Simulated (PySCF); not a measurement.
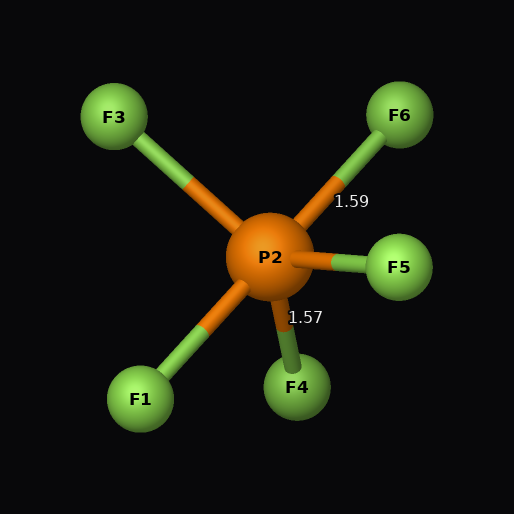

The numbers beside the sticks are distances in Å. Sticks don't show bond order. The computed structure is the end point of a PBE0-D3(BJ)/def2-SVP optimisation. No frequency run is at hand to confirm it as a minimum.

Q: Assign a bond order to each marked bond.

A: P2–F4 single; P2–F6 single.

Q: Give the structure as SMILES.

A: FP(F)(F)(F)F

The PBE0-D3(BJ)/def2-SVP geometry optimisation behind this (6 atoms in its input) took 52 s of wall time on one thread of Arm Neoverse N1, with a peak memory of 0.37 GiB. The host was shared with other jobs.
